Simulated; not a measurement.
# Run report: CmSi2, single-point calculation (part 1 of 2)

- system: CmSi2 (P6/mmm, 6 atoms in the cell)
- method: DFT, PBE, plane waves, PAW, Ueff = 2 eV on Cm f, spin-polarised

The structure was built on a prototype by a generator; it need not be a known phase. Figures and captions count atoms from 1; the log counts them from 0 in places.

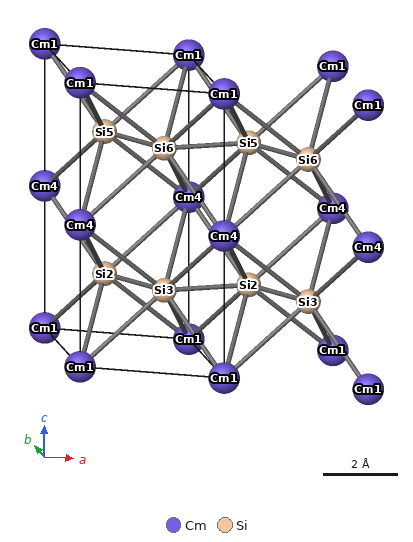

**Figure 1.** The input geometry (ball-and-stick view of the cell of the calculation, repeated 2 × 1 × 1, seen slightly off an axis; atoms are numbered from 1 in the order of the input).

The input:
```yaml
crystal:
  lattice:
    - [4.092283055104, -2.886763180836e-11, 0.0]
    - [-2.046141527527, 3.544021085211, 0.0]
    - [0.0, 0.0, 8.0327241743]
  atoms:
    - { symbol: Cm, position: [0.0, 0.0, 0.0], spin: 7.0 }
    - { symbol: Si, position: [0.3333333333333, 0.6666666666667, 0.250000873] }
    - { symbol: Si, position: [0.6666666666667, 0.3333333333333, 0.250000873] }
    - { symbol: Cm, position: [0.0, 0.0, 0.5], spin: -7.0 }
    - { symbol: Si, position: [0.3333333333333, 0.6666666666667, 0.749999127] }
    - { symbol: Si, position: [0.6666666666667, 0.3333333333333, 0.749999127] }
basis:
  ecutwfc: "450 eV"
  ecutrho_ratio: 4
  precision: f64
kpoints:
  mp_grid: { grid: [8, 8, 4] }
hamiltonian:
  xc: pbe
  hubbard: { sites: [{ species: Cm, l: f, u_eff: 2.0 }] }
scf:
  occupations: { method: gaussian, width: 0.05 }
  eigensolver: { kind: davidson }
output:
  forces: true
  stress: true
  write_density: true
  write_potential: true
  elf: true
  volumetric_format: npy
magnetization:
  spin_polarized: true
```

Machine: 2 threads of Arm Neoverse V2, 24 GiB of memory available, shared host.

Run as:
```bash
dft run input.yaml --threads 2 --pin off --max-ram 3072MiB --backend cpu --events-out ev --progress --plain --runs-dir out
```

What the program printed:
```
Cm: projections on atomic orbitals take those of the free atom [Xe 4f14 5d10] 5f7 6s2 6p6 6d1 7s2, of charge +0.00 (hamiltonian.pseudopotentials.projection_atoms); the dataset's partial waves leave at most 1.5e-4 of an orbital's norm unspanned inside its sphere
Si: projections on atomic orbitals take those of the free atom [Ne] 3s2 3p2, of charge +0.00 (hamiltonian.pseudopotentials.projection_atoms); the dataset's partial waves leave at most 6.1e-8 of an orbital's norm unspanned inside its sphere
Engine: dft, aarch64-unknown-linux-gnu
Pseudopotentials: kind: paw
Pseudopotential: Cm, paw, valence charge 18, recommended cutoff 420 eV (normal), Cm.paw
Pseudopotential: Si, paw, valence charge 4, recommended cutoff 420 eV (normal), Si.paw
Functional definition: PBE
  parameter kappa = 0.804
  parameter beta = 0.06672455060314922
  exchange = pbe_x(kappa = kappa, mu = beta*pi^2/3)
  correlation = pbe_c(beta = beta)
davidson cushion auto → off  (block headroom 14 ≥ Hubbard manifold empty extent 7; pin scf.eigensolver.cushion to override)
Crystal: 6 atoms, lattice volume = 116.500 Å³
Basis set: ecut = 450 eV, 2529 PW (Γ), exchange–correlation on 60×60×120 points (8 copies of the dense FFT grid, shifted against one another)
Bands: 40, of which v1, the nominal top of the filled ones, is band 26 counted from 1 (25 counted from 0)
Symmetry: 24 space group operations
Space group: P6/mmm (ITA 191), of the structure as read, at distance tolerance 4.9e-5 Å
Magnetic group: BNS 191.242 (UNI 1472), of the structure as read, at distance tolerance 4.9e-5 Å
k-points: 30 of 256
Non-local potential: Cm, projectors of the file, l = 0: 3, l = 1: 2, l = 2: 2, l = 3: 3
Non-local potential: Si, projectors of the file, l = 0: 2, l = 1: 2, l = 2: 2
PAW form: soft (Blöchl's): semilocal exchange-correlation on the pseudo side does not see the compensation charge
PAW one-centre angular grid: Cm, 590 points (default); XC on 64 Gauss nodes
PAW one-centre angular grid: Si, 110 points (default); XC on 64 Gauss nodes
Initial density: superposition of atomic densities (chi_scale 0.1, normalization cell, long waves kept (reshape's long-wave potential 0.00 eV rms))
Starting moments: Σ|m| = 14 μB on 2 of 6 sites
Starting magnetic order: antiferromagnet; a translation exchanges its spin sublattices: spin-degenerate at every k-point
Initial wavefunctions: pseudopotential atomic-orbital guess
Functional: x = pbe(κ = 0.804, μ = 0.2195149727645171), c = pbe(β = 0.06672455060314922)
WARN: the translation (0, 0, 0.5) carries every atom to within crystal.symmetry.tolerance of an atom of its element with the starting moment reversed, but both spin channels are solved: site 1 translated lies 1.75e-6 (fractional; 1.40e-5 Å) from site 4 (counted from 0 in this solve's list of atoms, which can differ from the deck's where the deck declares a space group, asks for a supercell or sets defects), and one channel is solved only where every such distance is under 5.68e-14 (fractional). A two-channel solve makes about twice the Hamiltonian applications of a one-channel solve. Where the deck types every atom, coordinates typed digit for digit as the partner's plus the translation, between 0 and 1 (0.2553 and 0.7553), lie under that distance; relaxed ones, or ones converted from Cartesian, may not. crystal.symmetry.spin_inversion_symmetry: false solves both channels without this notice (see the input reference for what else it changes)
iter 1 solved again at ethr=2.37e-3 eV; its pass at ethr=1.00e-1 eV (dr2=1.23e0 eV) is discarded
SCF iter   1: F=—  HF=-34934.629599 eV  |F-HF|=—  |Δ(HF+E_count)|=         —  Δρ=1.68e-2 (↑1.68e-2 ↓1.68e-2)  dr2=1.25e0  dr2_m=2.06e-2  M=0.000 μB ∫|m|=14.381 μB  β_m=0.30  ethr=2.37e-3  ⟨swp⟩=4.9  Hψ=13466  notcnv=0
Mixer restart at iter 1: flushing history
preconditioner: auto → Kerker (q_TF=auto, 2.385 Å⁻¹)  [metal: Δε(μ)=0.039 eV  Ē_g=10.639 eV  σ=0.050 eV  W_gap=0.42  n_scr=36 (ndim 8)  ℏωp=23.8 eV  f_vac=0.000  D(μ)=1.54/eV (n_scr^D=2)]
spin=Collinear: Kerker preconditioning applied to the charge; magnetization (m = ρ↑ − ρ↓) channel mixes plain (no charge-response kernel on spin).
SCF iter   2: F=—  HF=-34934.540747 eV  |F-HF|=—  |Δ(HF+E_count)|=   8.89e-2  Δρ=1.23e-2 (↑1.23e-2 ↓1.23e-2)  dr2=7.07e-1  dr2_m=1.05e-2  M=-0.000 μB ∫|m|=14.439 μB  β_m=0.65  ethr=2.37e-3  ⟨swp⟩=2.3  Hψ=4818  notcnv=0  defer=1
preconditioner: auto → Resta (q_TF=auto, 2.385 Å⁻¹)  ε∞=6.0  [insulator: Δε(μ)=0.051 eV  Ē_g=10.662 eV  σ=0.050 eV  W_gap=0.52  n_scr=36 (ndim 8)  ℏωp=23.8 eV  f_vac=0.000  D(μ)=1.27/eV (n_scr^D=2)  ε∞_Penn≈6.0]
spin=Collinear: Resta preconditioning applied to the charge; magnetization (m = ρ↑ − ρ↓) channel mixes plain (no charge-response kernel on spin).
iter 3 solved again at ethr=2.01e-5 eV; its pass at ethr=1.36e-3 eV (dr2=1.04e-2 eV) is discarded
SCF iter   3: F=—  HF=-34934.404387 eV  |F-HF|=—  |Δ(HF+E_count)|=   1.36e-1  Δρ=2.12e-3 (↑2.11e-3 ↓2.12e-3)  dr2=1.18e-2  dr2_m=1.28e-3  M=0.000 μB ∫|m|=14.641 μB  β_m=0.70  ethr=2.01e-5  ⟨swp⟩=4.7  Hψ=13572  notcnv=0  defer=22
SCF iter   4: F=—  HF=-34934.419375 eV  |F-HF|=—  |Δ(HF+E_count)|=   1.50e-2  Δρ=1.12e-3 (↑1.12e-3 ↓1.12e-3)  dr2=4.56e-3  dr2_m=9.90e-5  M=-0.000 μB ∫|m|=14.642 μB  β_m=0.85  ethr=2.01e-5  ⟨swp⟩=3.1  Hψ=5234  notcnv=0  defer=7
SCF iter   5: F=—  HF=-34934.425486 eV  |F-HF|=—  |Δ(HF+E_count)|=   6.11e-3  Δρ=3.93e-4 (↑3.93e-4 ↓3.93e-4)  dr2=1.34e-4  dr2_m=1.33e-4  M=0.000 μB ∫|m|=14.639 μB  β_m=0.92  ethr=8.77e-6  ⟨swp⟩=4.2  Hψ=6581  notcnv=0  defer=8
SCF iter   6: F=—  HF=-34934.425638 eV  |F-HF|=—  |Δ(HF+E_count)|=   1.52e-4  Δρ=1.20e-4 (↑1.20e-4 ↓1.20e-4)  dr2=9.39e-5  dr2_m=2.22e-6  M=-0.000 μB ∫|m|=14.641 μB  β_m=0.96  ethr=2.57e-7  ⟨swp⟩=4.3  Hψ=5878  notcnv=0  defer=2
SCF iter   7: F=—  HF=-34934.425679 eV  |F-HF|=—  |Δ(HF+E_count)|=   4.17e-5  Δρ=3.17e-5 (↑3.14e-5 ↓3.17e-5)  dr2=8.55e-6  dr2_m=1.48e-7  M=0.000 μB ∫|m|=14.640 μB  β_m=0.98  ethr=1.81e-7  ⟨swp⟩=3.3  Hψ=4922  notcnv=0  defer=1
SCF iter   8: F=—  HF=-34934.425682 eV  |F-HF|=—  |Δ(HF+E_count)|=   2.75e-6  Δρ=8.06e-6 (↑7.55e-6 ↓8.06e-6)  dr2=2.67e-7  dr2_m=9.95e-9  M=-0.000 μB ∫|m|=14.639 μB  β_m=0.99  ethr=1.64e-8  ⟨swp⟩=4.2  Hψ=5696  notcnv=0  defer=1
SCF iter   9: F=-34934.425682 eV  HF=-34934.425682 eV  |F-HF|=1.06e-8  |Δ(HF+E_count)|=   9.26e-9  Δρ=2.29e-6 (↑2.29e-6 ↓1.20e-6)  dr2=1.25e-8  dr2_m=2.13e-9  M=0.000 μB ∫|m|=14.639 μB  ethr=5.13e-10  ⟨swp⟩=4.0  Hψ=5620  notcnv=0  defer=1
SCF 1 converged in 9 iterations: F = -34934.425682 eV  dr2 = 1.25e-8
  Residual-converged pass: ⟨swp⟩=6.2  Hψ=9580  notcnv=0  max |occ|·‖R‖ = 9.7e-9 eV (tolerance 1.0e-8 eV)  dr2=1.04e-8  dr2_m=1.94e-9  dr2_onsite=4.40e-9  max |Δocc| = 4.1e-10
  greatest PAW one-centre occupation: 0.994 electrons in one spin orbital (limit 2), on the Cm atom at site 0 (counted from 0), in its partial waves of l = 0
```

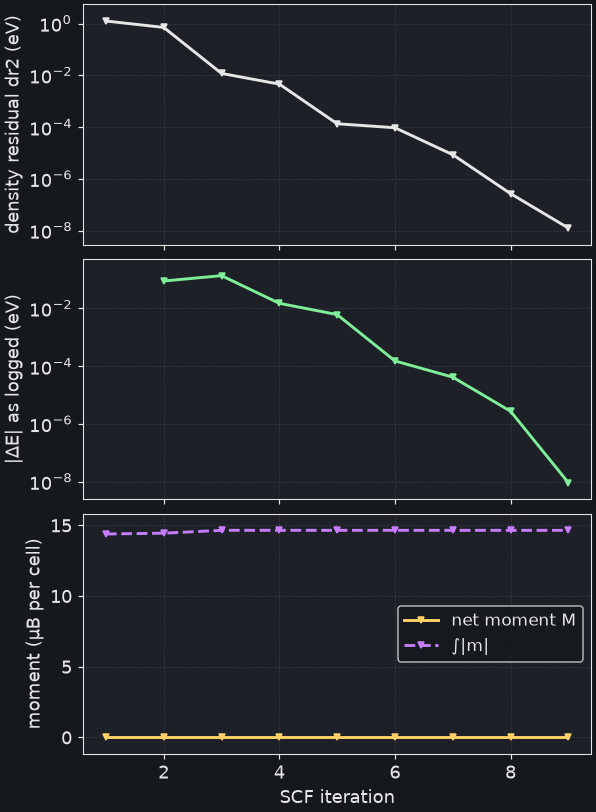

**Figure 2.** Convergence of the self-consistent field: density residual dr2, size of the energy change and magnetic moment against the SCF iteration. The residual falls at every step. The net moment stays at 0.0 μB per cell.

```
the search or the solves at the SCF's close seem to have found levels that the self-consistency loop had missed (the run counts 1). By its estimate they hold under 1e-12 electrons; where the run keeps them, the occupations were computed again with them
SCF converged after 9 iterations
Magnetization: 0.0000 μB (26.0000 up, 26.0000 down)
Absolute magnetization: 14.6470 μB (∫|ρ↑−ρ↓|, with the PAW one-centre terms)
Spin contamination: 7.2748 ħ² per cell (⟨S²⟩ above its minimum at these occupations)
Per-site moments (μB) at R_I (Å): [(6.809153216829603, 1.2790879039551872), (-4.17734094819488e-7, 0.9746057984290684), (-4.1773409493467957e-7, 0.9746057984290684), (-6.809143145144976, 1.2790841571759322), (-4.1773409491124455e-7, 0.9746057984290684), (-4.177340946042262e-7, 0.9746057984290684)]
Free energy (F): -34934.425682 eV
Harris-Foulkes:  -34934.425682 eV  (|F-HF|=1.06e-8)
Internal energy: -34934.424656 eV  (E = F + TS)
E sigma→0 (E₀):  -34934.425169 eV
Entropy (-TS):   -0.001026 eV (-0.171 meV/atom)
Fermi energy:    13.304038 eV
--- Per-component energies (eV) ---
  E_band       = 83.696553
  E_kinetic    = 885.411949
  E_local      = -4009.618242  (includes V_loc(G=0)·N_el)
  E_nonlocal   = 1658.253995
  E_hartree    = 1550.712156
  E_xc         = -579.375018
  E_vxc        = -580.297169  (∫ρ·V_xc dr)
  E_hubbard    = 0.513090  (on-site DFT+U / exact-exchange correction)
  E_vhub       = -13.274210  (the Hubbard potential's part of the band-sum identity)
  E_paw        = -29858.224448  (= ΣΔE_a)
  E_vpaw       = -958.200754  (= ΣTr[D̂ρ^β])
  E_aug_tail   = 0.000025  (compensation charges beyond the density's cutoff)
  E_ewald      = -4582.098164
  E_smearing   = -0.001026  (= −TS)
  E_closure    = 0.000000  (closes the sum)
  Σ components = -34934.425682   (vs F -34934.425682, Δ=0.00e0)
--- Forces (eV/Å), atoms counted from 1 ---
  atom   1  Cm     0.00000000     0.00000000     0.00000000
  atom   2  Si    -0.00000000     0.00000000    -0.00005801
  atom   3  Si     0.00000000    -0.00000000    -0.00005801
  atom   4  Cm     0.00000000     0.00000000     0.00000000
  atom   5  Si    -0.00000000     0.00000000     0.00005801
  atom   6  Si     0.00000000     0.00000000     0.00005801
  max |Σ_I F_I| component: 1.11e-16 eV/Å
--- Stress (GPa, compression-positive) ---
        0.111047       0.000000       0.000000
       -0.000000       0.111047       0.000000
        0.000000       0.000000       0.053776
  P = ⅓ Tr σ = 0.0920 GPa (0.920 kbar)
--- Band table (eV; the first three rows and the last of 60) ---
  k-point 0 ↑: bands = ["-38.5505", "-34.7955", "-8.6660", "-8.4000", "-8.4000", "-5.9775", "-5.6614", "-5.6614", "1.2002", "2.7319", "7.1180", "8.9622", "8.9622", "8.9765", "9.0810", "9.2131", "9.2131", "9.3874", "9.8966", "9.8966", "11.0634", "11.0634", "11.6076", "11.8141", "12.0575", "12.2105", "12.2105", "13.0368", "14.1310", "14.1310", "14.2225", "14.2225", "14.7269", "15.1273", "15.1273", "15.1722", "15.3496", "16.1019", "16.1019", "16.7268"]
  k-point 1 ↑: bands = ["-38.5505", "-34.7955", "-8.6620", "-8.4000", "-8.4000", "-5.9888", "-5.6615", "-5.6615", "1.3851", "2.4458", "7.5738", "8.9478", "8.9478", "8.9787", "9.0465", "9.2083", "9.2083", "9.3874", "9.9986", "9.9986", "10.3529", "10.8947", "10.8947", "12.0888", "12.3956", "12.3956", "12.8907", "12.9114", "13.8975", "13.8975", "14.3133", "14.3133", "14.9006", "15.1496", "15.3300", "15.3300", "15.3496", "15.5041", "15.5041", "16.4880"]
```

Run time: the run behind this (6 atoms in its input) took 16 s of wall time on 2 threads of Arm Neoverse V2. The machine was shared, and the program was a development build.
